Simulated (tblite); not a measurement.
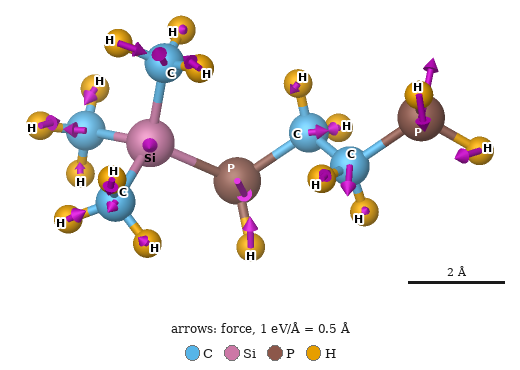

Starting geometry of C₅H₁₆P₂Si with the computed forces as purple arrows. Style: ball-and-stick. Shown face on.

Theory: tblite, GFN2-xTB geometry optimisation, gas phase. 

What follows when this structure is relaxed?

Answer. It isn't relaxed: the largest force vector, on a P atom, is 2.73 eV/Å. The final displacements have little in common with the starting forces (cosine between the two patterns 0.19). An H atom moves most after the best rigid fit: 1.59 Å. By element the largest moves are H 1.59 Å, P 0.79 Å, C 0.71 Å, Si 0.21 Å. Some distances before and after: P–Si 2.187 → 2.273 Å, H–P 1.474 → 1.395 Å, H–P 1.452 → 1.392 Å, C–H 1.127 → 1.085 Å. Bond angles that change, for instance: H–P–H 112.9° → 92.0°, Si–P–H 114.8° → 95.8°, C–P–H 111.8° → 95.4°. Among other motions, groups turn about C–Si by about 25°. The energy falls by 190.0 kJ/mol in 222 geometry steps.
